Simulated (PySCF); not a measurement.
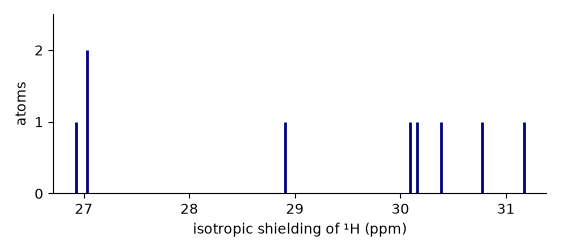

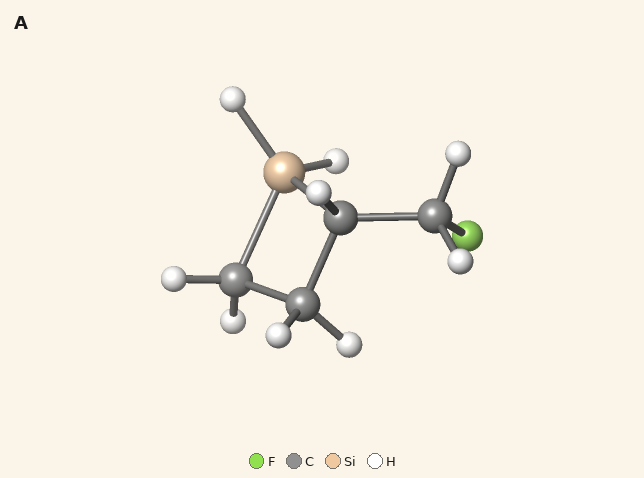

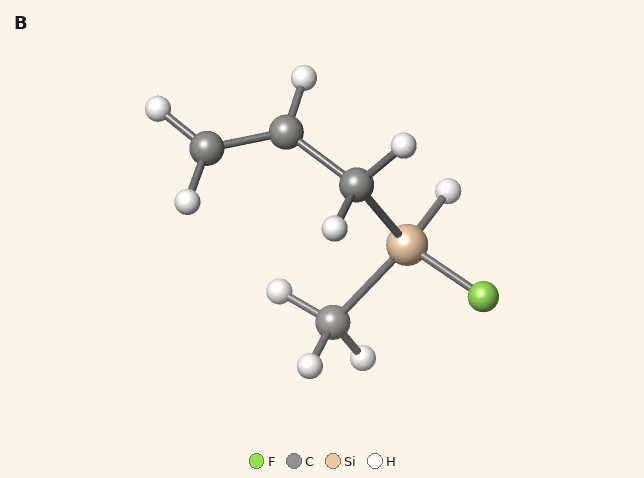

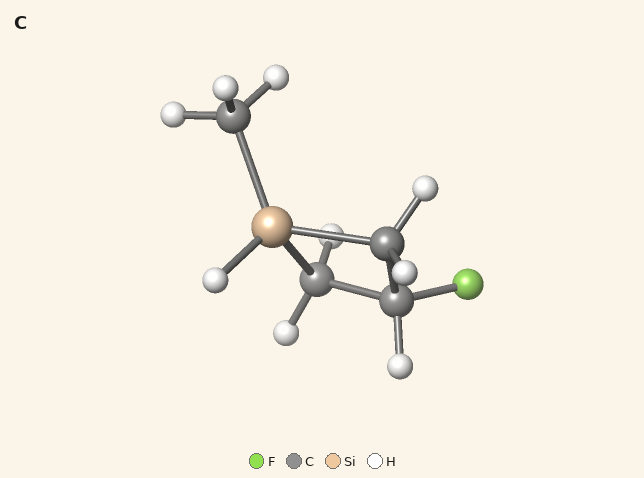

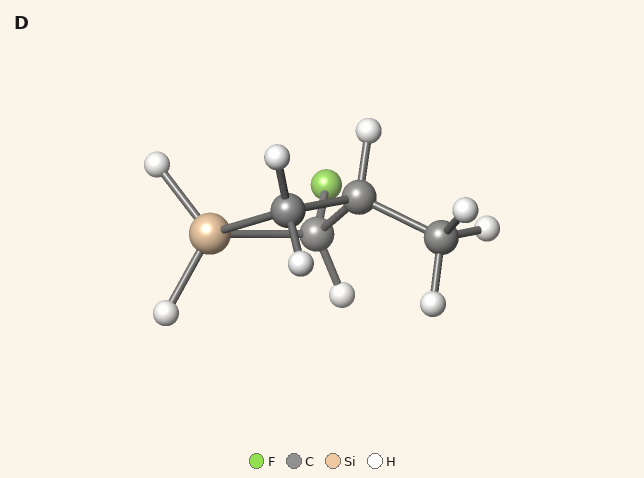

The sticks are computed shieldings of one of the molecules, for one fixed geometry (GFN2-xTB) with near-equal lines merged to their mean. Low shielding means a high chemical shift. Method: GIAO PBE0/pcSseg-1 NMR shielding, non-relativistic, gas phase (PySCF 2.14.0).

Which molecule gives this pattern?

Answer. D, `C[C@@H]1C[SiH2][C@H]1F`. Its 9 H atoms give lines at 26.92, 27.04 (2 atoms), 28.91, 30.09, 30.16, 30.39, 30.77, 31.17 ppm.

The geometry is semi-empirical. Around Si such bond lengths and angles can be off by a tenth of an ångström or more and by several degrees, and values that hang on the shape move with them.

Timing: 4 timed runs behind this (PBE0/pcSseg-1 NMR shielding; inputs of 15 atoms) took 16 to 36 s of wall time each, on one thread of Arm Neoverse V1 or Intel Xeon at 2.7 GHz. The hosts were shared with other jobs, which can slow a run.
